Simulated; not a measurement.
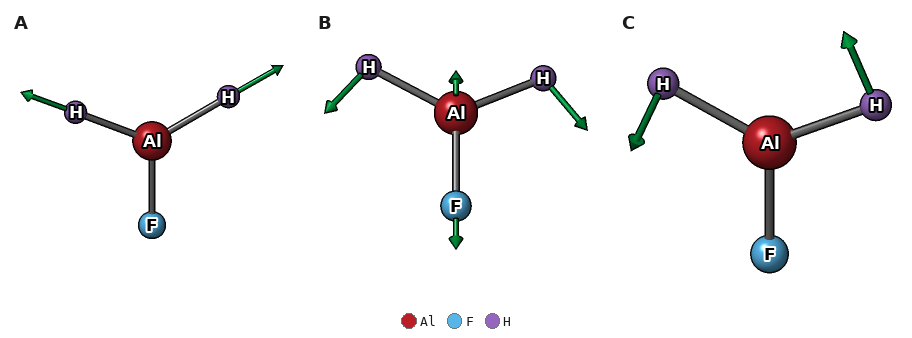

3 normal modes of one molecule or complex, as arrows. Harmonic vibrations computed with RKS PBE0-D4/def2-TZVP at a stationary point of the same level.

Match the panels to the wavenumbers 550 cm⁻¹, 846 cm⁻¹, 1962 cm⁻¹.

Answer. A: 1962 cm⁻¹, in-phase stretching of 2 Al–H bonds
B: 846 cm⁻¹
C: 550 cm⁻¹, F–Al–H bending

Time and hardware: the PBE0-D4/def2-TZVP vibrational analysis behind this (4 atoms in its input) took 4.8 s of wall time on 2 threads of Intel Xeon Platinum 8259CL. The host was shared, so the time is rough. The program was a development build.
